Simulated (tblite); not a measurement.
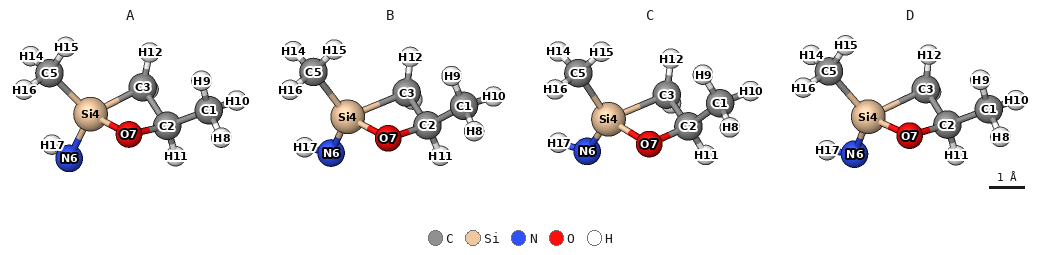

4 geometries from one relaxation of C₄H₁₀NOSi (multiplicity 2), in shuffled order. The picture is a ball-and-stick view, seen from a free direction.

These are results of GFN2-xTB geometry optimisation, gas phase (tblite 0.8.0), not measurements. 

Q: Order the frames from highest to lowest energy.

A: A, D, B, C. They are steps 0, 18, 40, 86, at +0.614 eV, +0.067 eV, +0.020 eV relative to the last. The largest move after the best rigid fit is that of an H atom, 0.57 Å. By element the largest moves are H 0.57 Å, N 0.44 Å, O 0.42 Å, C 0.36 Å, Si 0.21 Å. Some distances before and after: C–Si 1.853 → 2.012 Å, C–Si 1.821 → 1.905 Å, N–Si 1.731 → 1.653 Å, C–C 1.581 → 1.509 Å. Among the angles between lasting bonds that change: Si–N–H 108.3° → 122.1°, C–Si–N 116.8° → 128.1°, C–Si–N 114.2° → 104.0°. Among other motions, torsion angles change about N–Si by about 35°, C–Si by about 20°. After 86 geometry steps the energy has fallen by 0.614 eV. The run took 0.78 s on 1 thread of Intel(R) Xeon(R) Processor @ 2.70GHz (shared host).
